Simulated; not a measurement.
## Electronic structure of ZrSe$_{2}$ (slab) in real space

Input file:

```
crystal:
  lattice:
    - [3.6744288083, 0.0, 0.0]
    - [-1.8372144041, 3.1821486924, 0.0]
    - [0.0, 0.0, 24.4404066662]
  atoms:
    - { symbol: Zr, position: [0.0, 0.0, 0.2493331232] }
    - { symbol: Se, position: [0.3333333333, 0.6666666667, 0.3145449239] }
    - { symbol: Se, position: [0.6666666667, 0.3333333333, 0.1841213226] }
basis:
  ecutwfc: 420
kpoints:
  mp_grid: { grid: [9, 9, 1] }
hamiltonian:
  xc: pbe
  pseudopotentials: { kind: paw, paw: { folder: soft_1 } }
  dispersion: d3bj
scf:
  occupations: { method: gaussian, width: 0.1 }
output:
  forces: true
  eigenvalues: true
  write_density: true
  write_potential: true
  elf: true
  volumetric_format: npy
efield:
  axis: 3
  dipole_correction: true
  ramp_width: 0.04
```

Command:

```sh
dft run input.yaml --threads 1 --pin off --max-ram 3072MiB --backend cpu --events-out ev --progress --plain --runs-dir out
```

Not relaxed (largest force 0.4 eV/Å); PAW files of the earlier set (soft_1).

Level of theory: DFT PBE+D3(BJ), scalar-relativistic, plane waves, PAW.

The density is the valence pseudo-density of a PAW calculation; it isn't the true density close to the nuclei.

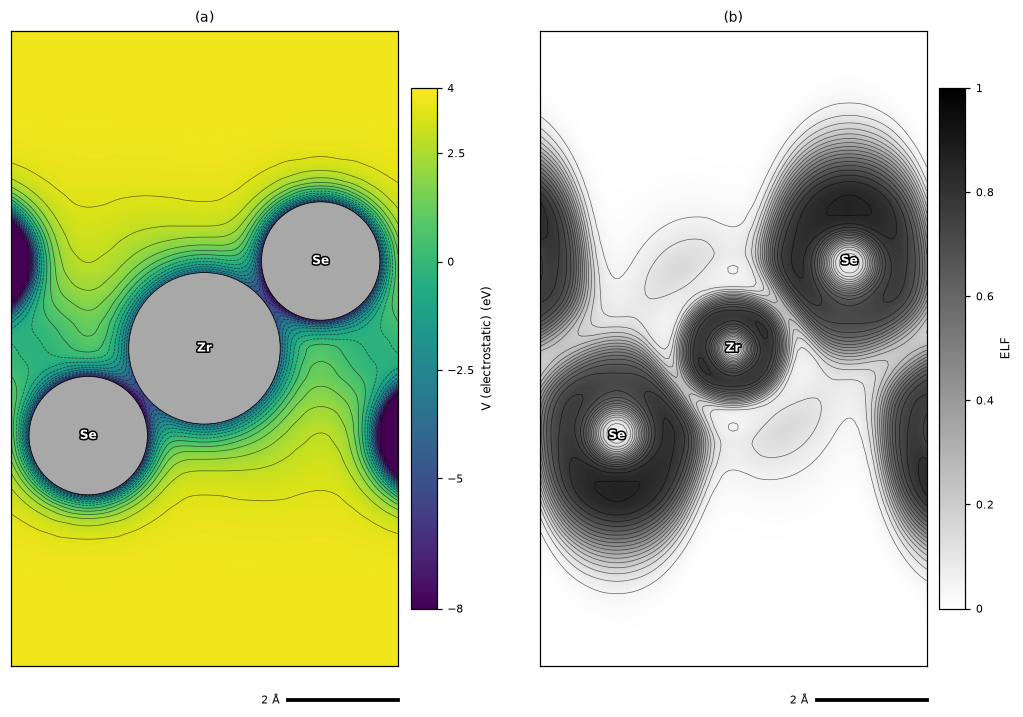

Figure 1. (a) electrostatic potential energy of an electron; (b) electron localisation function on the (110) plane of the calculation cell, a cut from vacuum to vacuum. Grey discs cover the atomic cores in the potential map.

### Interpret the plot.

- Atoms in the plane: Zr and Se.
- Zr–Se (2.65 Å): the ELF is about 0.45 at the midpoint.
- The features right at Zr lie inside the PAW spheres, where the map follows smoothed inner orbitals and isn't to be read closely.
- Outside the cores the potential energy rises away from the atoms and is highest in the vacuum; its zero is arbitrary.

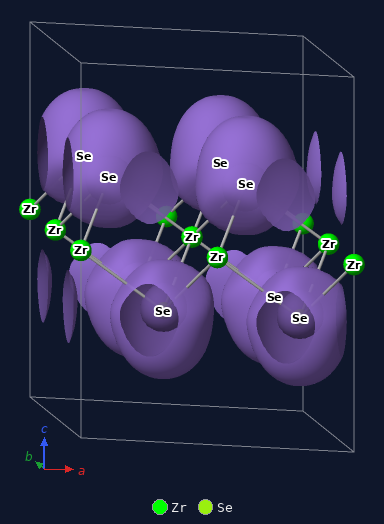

Figure 2. Isosurface of the ELF at 0.65 (purple), seen at an oblique angle. Core shells and regions of very low density are left out. Sticks mark near contacts.

### Where are the electrons localised?

At this value the surface marks out two regions wrapped around Se (the valence shell of each), counted in one cell of 3 atoms. Counts are for one cell; the picture repeats the cell along the surface.

A run of the PBE+D3(BJ) single point behind this (3 atoms in its input) took 12 s of wall time on one thread of Arm Neoverse V2, with a peak memory of 0.44 GiB. The host was shared, so the time is rough. The program was a development build.
